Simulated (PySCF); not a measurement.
# H2O: NMR shifts at several levels of theory

Aim: compute the NMR shifts of H2O (`O`) at several levels, and see how far they spread and what each costs.

The runs use PySCF 2.14.0, with density-fitted response routines of our own; the level of theory stands in each step. All values are computed, except where a source is named. Atoms are numbered from 0 throughout.

## Step 1: The starting structure

3 atoms, charge 0, multiplicity 1; geometry from: GFN2-xTB.

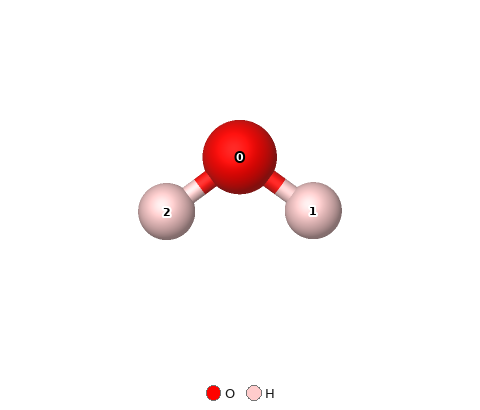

As it starts; oxygen red, hydrogen pink, atoms numbered.

## Step 2: Nuclear shieldings: X3LYP/aug-cc-pVDZ

The job: settings as JSON, then the geometry in Å.

```
{"job": {"kind": "nmr", "xc": "X3LYP", "basis": "aug-cc-pVDZ", "pop": false}, "charge": 0, "multiplicity": 1}
O      0.004291     0.378521    -0.002555
H     -0.768585    -0.189524    -0.011120
H      0.775774    -0.191535     0.001121
```

With the program's defaults for keys left out, this is: GIAO X3LYP/aug-cc-pVDZ NMR shielding, non-relativistic, gas phase.

Started as:

```sh
> OMP_NUM_THREADS=1 python probes_run.py task.json out
```

One launch serves the whole session: the jobs run in the order shown.

Standard output:

```text
coarse grid: 2328 points
cycle   1  E = -76.3346897296  dE =  1.210e-02  |g| = 6.532e-01  |ddm| = 2.981e+00
cycle   2  E = -76.1757218646  dE =  1.590e-01  |g| = 1.115e+00  |ddm| = 1.785e+00
cycle   3  E = -76.4161256431  dE = -2.404e-01  |g| = 3.256e-02  |ddm| = 1.119e+00
cycle   4  E = -76.4163454868  dE = -2.198e-04  |g| = 5.987e-03  |ddm| = 4.864e-02
cycle   5  E = -76.4163516730  dE = -6.186e-06  |g| = 8.924e-04  |ddm| = 5.762e-03
final grid: 21952 points
cycle   6  E = -76.4148483185  dE = -9.924e-06  |g| = 1.194e-03  |ddm| = 1.953e-02
cycle   7  E = -76.4148480761  dE =  2.424e-07  |g| = 1.713e-03  |ddm| = 3.026e-03
cycle   8  E = -76.4148486026  dE = -5.265e-07  |g| = 1.017e-04  |ddm| = 1.934e-03
cycle   9  E = -76.4148486047  dE = -2.135e-09  |g| = 1.766e-05  |ddm| = 1.209e-04
cycle  10  E = -76.4148486048  dE = -6.419e-11  |g| = 1.906e-06  |ddm| = 2.141e-05
converged SCF energy = -76.4148486048

GIAO shielding tensors (ppm)
atom      isotropic    diamagn.    paramagn.     s11        s22        s33       span
  0 O      335.660     372.361     -36.702    309.294    328.544    369.140     59.846
  1 H       31.351      31.987      -0.636     24.462     25.884     43.708     19.246
  2 H       31.350      31.983      -0.633     24.461     25.883     43.705     19.245
```

Wall time 0.4 s (1 thread, shared host).

Shifts follow as δ = σ(reference) − σ, with reference shieldings (ppm) from runs at the same level and on the same kind of geometry: 1H TMS 31.99, 17O H2O 335.7. The references are single molecules in the gas phase, so shifts against H2O, NH3, PH3, H3PO4 or CFCl3 are not on the usual liquid scales and can be off by tens of ppm. This molecule is itself the reference for 17O, where its shift is zero by definition. Atoms listed in one row are averaged.

```tsv
atoms	environment	σ (ppm)	δ (ppm)
H1, H2	hydrogen on an oxygen	31.35	0.64
O0	oxygen bonded to 2 H	335.7	0.0
```

## Step 3: Nuclear shieldings: PW91/aug-cc-pVDZ

The job: settings as JSON, then the geometry in Å.

```
{"job": {"kind": "nmr", "xc": "PW91", "basis": "aug-cc-pVDZ", "pop": false}, "charge": 0, "multiplicity": 1}
O      0.004291     0.378521    -0.002555
H     -0.768585    -0.189524    -0.011120
H      0.775774    -0.191535     0.001121
```

Level: GIAO PW91/aug-cc-pVDZ NMR shielding, non-relativistic, gas phase.

Standard output:

```text
coarse grid: 2328 points
cycle   1  E = -76.3125720392  dE =  6.358e-02  |g| = 7.413e-01  |ddm| = 3.106e+00
cycle   2  E = -75.8293970835  dE =  4.832e-01  |g| = 1.688e+00  |ddm| = 2.337e+00
cycle   3  E = -76.4173961571  dE = -5.880e-01  |g| = 4.961e-02  |ddm| = 1.611e+00
cycle   4  E = -76.4180197427  dE = -6.236e-04  |g| = 1.137e-02  |ddm| = 7.772e-02
cycle   5  E = -76.4180433913  dE = -2.365e-05  |g| = 2.431e-03  |ddm| = 1.574e-02
cycle   6  E = -76.4180446365  dE = -1.245e-06  |g| = 4.233e-05  |ddm| = 3.864e-03
final grid: 21952 points
cycle   7  E = -76.4163204755  dE = -1.562e-05  |g| = 1.174e-03  |ddm| = 2.967e-02
cycle   8  E = -76.4163204691  dE =  6.400e-09  |g| = 1.306e-03  |ddm| = 3.537e-03
cycle   9  E = -76.4163207258  dE = -2.566e-07  |g| = 5.545e-04  |ddm| = 1.916e-03
cycle  10  E = -76.4163207839  dE = -5.809e-08  |g| = 1.265e-05  |ddm| = 6.044e-04
cycle  11  E = -76.4163207839  dE = -3.541e-11  |g| = 1.725e-06  |ddm| = 2.100e-05
converged SCF energy = -76.4163207839

GIAO shielding tensors (ppm)
atom      isotropic    diamagn.    paramagn.     s11        s22        s33       span
  0 O      336.304     373.425     -37.121    309.136    331.433    368.343     59.207
  1 H       31.512      32.040      -0.528     24.693     26.133     43.712     19.019
  2 H       31.511      32.035      -0.524     24.692     26.133     43.710     19.018
```

It took 0.4 s on 1 thread, shared host.

This run: δ O0 0.0, H1 0.29 ppm (means over like atoms).

## Step 4: Shielding tensors: HF/IGLO-III

The job: settings as JSON, then the geometry in Å.

```
{"job": {"kind": "nmr", "xc": "HF", "basis": "IGLO-III", "pop": false}, "charge": 0, "multiplicity": 1}
O      0.004291     0.378521    -0.002555
H     -0.768585    -0.189524    -0.011120
H      0.775774    -0.191535     0.001121
```

Level: GIAO HF/IGLO-III NMR shielding, non-relativistic, gas phase.

Standard output:

```text
final grid: 21952 points
cycle   1  E = -76.0272044053  dE = -1.472e-01  |g| = 4.393e-01  |ddm| = 7.866e-01
cycle   2  E = -76.0526424545  dE = -2.544e-02  |g| = 2.609e-01  |ddm| = 2.753e-01
cycle   3  E = -76.0629450363  dE = -1.030e-02  |g| = 2.548e-02  |ddm| = 8.090e-02
cycle   4  E = -76.0630935725  dE = -1.485e-04  |g| = 5.643e-03  |ddm| = 1.925e-02
cycle   5  E = -76.0631070776  dE = -1.351e-05  |g| = 1.160e-03  |ddm| = 7.331e-03
cycle   6  E = -76.0631078946  dE = -8.171e-07  |g| = 2.055e-04  |ddm| = 1.927e-03
cycle   7  E = -76.0631079238  dE = -2.912e-08  |g| = 3.679e-05  |ddm| = 3.091e-04
cycle   8  E = -76.0631079246  dE = -8.286e-10  |g| = 4.128e-06  |ddm| = 5.607e-05
converged SCF energy = -76.0631079246

GIAO shielding tensors (ppm)
atom      isotropic    diamagn.    paramagn.     s11        s22        s33       span
  0 O      327.457     383.816     -56.359    302.165    315.749    364.456     62.291
  1 H       30.706      29.846       0.860     23.284     24.627     44.206     20.922
  2 H       30.704      29.843       0.861     23.283     24.626     44.204     20.921
```

It took 0.1 s on 1 thread, shared host.

In short: δ O0 0.0, H1 1.57 ppm (means over like atoms).

## Step 5: Nuclear shieldings: LDA/IGLO-III

The job: settings as JSON, then the geometry in Å.

```
{"job": {"kind": "nmr", "xc": "LDA", "basis": "IGLO-III", "pop": false}, "charge": 0, "multiplicity": 1}
O      0.004291     0.378521    -0.002555
H     -0.768585    -0.189524    -0.011120
H      0.775774    -0.191535     0.001121
```

Method: GIAO LDA/IGLO-III NMR shielding, non-relativistic, gas phase.

Standard output:

```text
coarse grid: 2328 points
cycle   1  E = -75.7952250891  dE =  5.843e-02  |g| = 8.072e-01  |ddm| = 8.027e-01
cycle   2  E = -75.3633712448  dE =  4.319e-01  |g| = 1.706e+00  |ddm| = 1.048e+00
cycle   3  E = -75.9084719568  dE = -5.451e-01  |g| = 5.403e-02  |ddm| = 7.904e-01
cycle   4  E = -75.9091175951  dE = -6.456e-04  |g| = 1.145e-02  |ddm| = 3.242e-02
cycle   5  E = -75.9091372369  dE = -1.964e-05  |g| = 2.491e-03  |ddm| = 3.875e-03
cycle   6  E = -75.9091383931  dE = -1.156e-06  |g| = 7.372e-05  |ddm| = 9.150e-04
final grid: 21952 points
cycle   7  E = -75.9088105482  dE = -2.586e-05  |g| = 6.360e-03  |ddm| = 1.526e-02
cycle   8  E = -75.9087917202  dE =  1.883e-05  |g| = 1.248e-02  |ddm| = 6.101e-03
cycle   9  E = -75.9088168244  dE = -2.510e-05  |g| = 3.637e-04  |ddm| = 4.321e-03
cycle  10  E = -75.9088168443  dE = -1.988e-08  |g| = 3.433e-05  |ddm| = 1.435e-04
cycle  11  E = -75.9088168445  dE = -2.099e-10  |g| = 4.267e-06  |ddm| = 1.399e-05
converged SCF energy = -75.9088168445

GIAO shielding tensors (ppm)
atom      isotropic    diamagn.    paramagn.     s11        s22        s33       span
  0 O      333.440     383.193     -49.754    305.614    329.097    365.608     59.993
  1 H       30.962      29.976       0.986     23.788     25.106     43.991     20.203
  2 H       30.960      29.973       0.988     23.787     25.106     43.988     20.201
```

Run time: 0.3 s. Hardware: 1 thread, shared host.

In short: δ O0 0.0, H1 0.40 ppm (means over like atoms).

## Step 6: Shielding tensors: PBE/IGLO-III

The job: settings as JSON, then the geometry in Å.

```
{"job": {"kind": "nmr", "xc": "PBE", "basis": "IGLO-III", "pop": false}, "charge": 0, "multiplicity": 1}
O      0.004291     0.378521    -0.002555
H     -0.768585    -0.189524    -0.011120
H      0.775774    -0.191535     0.001121
```

With the program's defaults for keys left out, this is: GIAO PBE/IGLO-III NMR shielding, non-relativistic, gas phase.

Standard output:

```text
coarse grid: 2328 points
cycle   1  E = -76.2736818492  dE =  6.123e-02  |g| = 7.917e-01  |ddm| = 8.069e-01
cycle   2  E = -75.8624160268  dE =  4.113e-01  |g| = 1.656e+00  |ddm| = 1.057e+00
cycle   3  E = -76.3834149221  dE = -5.210e-01  |g| = 5.281e-02  |ddm| = 8.018e-01
cycle   4  E = -76.3840064617  dE = -5.915e-04  |g| = 1.055e-02  |ddm| = 2.916e-02
cycle   5  E = -76.3840234621  dE = -1.700e-05  |g| = 1.993e-03  |ddm| = 3.426e-03
cycle   6  E = -76.3840242261  dE = -7.640e-07  |g| = 8.189e-05  |ddm| = 9.214e-04
final grid: 21952 points
cycle   7  E = -76.3838229136  dE = -5.175e-05  |g| = 2.297e-03  |ddm| = 1.939e-02
cycle   8  E = -76.3838226828  dE =  2.308e-07  |g| = 2.257e-03  |ddm| = 1.751e-03
cycle   9  E = -76.3838232661  dE = -5.833e-07  |g| = 1.108e-03  |ddm| = 1.178e-03
cycle  10  E = -76.3838234755  dE = -2.094e-07  |g| = 2.342e-05  |ddm| = 4.014e-04
cycle  11  E = -76.3838234755  dE = -6.284e-11  |g| = 5.941e-06  |ddm| = 7.858e-06
converged SCF energy = -76.3838234755

GIAO shielding tensors (ppm)
atom      isotropic    diamagn.    paramagn.     s11        s22        s33       span
  0 O      327.914     384.279     -56.365    298.726    324.388    360.627     61.901
  1 H       31.448      30.314       1.134     24.417     25.882     44.046     19.629
  2 H       31.447      30.311       1.136     24.416     25.882     44.043     19.628
```

Run time: 0.5 s. Hardware: 1 thread, shared host.

This run: δ O0 0.0, H1 0.33 ppm (means over like atoms).

## Step 7: Nuclear shieldings: BLYP/IGLO-III

The job: settings as JSON, then the geometry in Å.

```
{"job": {"kind": "nmr", "xc": "BLYP", "basis": "IGLO-III", "pop": false}, "charge": 0, "multiplicity": 1}
O      0.004291     0.378521    -0.002555
H     -0.768585    -0.189524    -0.011120
H      0.775774    -0.191535     0.001121
```

Level: GIAO BLYP/IGLO-III NMR shielding, non-relativistic, gas phase.

Standard output:

```text
coarse grid: 2328 points
cycle   1  E = -76.3307155658  dE =  7.407e-02  |g| = 8.400e-01  |ddm| = 8.071e-01
cycle   2  E = -75.8236066786  dE =  5.071e-01  |g| = 1.809e+00  |ddm| = 1.151e+00
cycle   3  E = -76.4517816974  dE = -6.282e-01  |g| = 6.500e-02  |ddm| = 9.001e-01
cycle   4  E = -76.4527160396  dE = -9.343e-04  |g| = 1.199e-02  |ddm| = 3.885e-02
cycle   5  E = -76.4527387131  dE = -2.267e-05  |g| = 2.449e-03  |ddm| = 4.008e-03
cycle   6  E = -76.4527398912  dE = -1.178e-06  |g| = 5.786e-05  |ddm| = 1.067e-03
final grid: 21952 points
cycle   7  E = -76.4529601818  dE = -3.924e-05  |g| = 4.175e-03  |ddm| = 2.569e-02
cycle   8  E = -76.4529520336  dE =  8.148e-06  |g| = 8.183e-03  |ddm| = 4.031e-03
cycle   9  E = -76.4529630258  dE = -1.099e-05  |g| = 3.044e-04  |ddm| = 2.963e-03
cycle  10  E = -76.4529630391  dE = -1.330e-08  |g| = 1.847e-05  |ddm| = 1.425e-04
cycle  11  E = -76.4529630391  dE = -4.066e-11  |g| = 4.965e-06  |ddm| = 7.149e-06
converged SCF energy = -76.4529630391

GIAO shielding tensors (ppm)
atom      isotropic    diamagn.    paramagn.     s11        s22        s33       span
  0 O      325.188     384.338     -59.150    295.461    321.701    358.404     62.943
  1 H       31.552      30.388       1.164     24.601     26.111     43.945     19.344
  2 H       31.551      30.385       1.166     24.600     26.111     43.943     19.343
```

Run time: 0.5 s. Hardware: 1 thread, shared host.

In short: δ O0 0.0, H1 0.44 ppm (means over like atoms).

(Continued in part 2 of 2.)
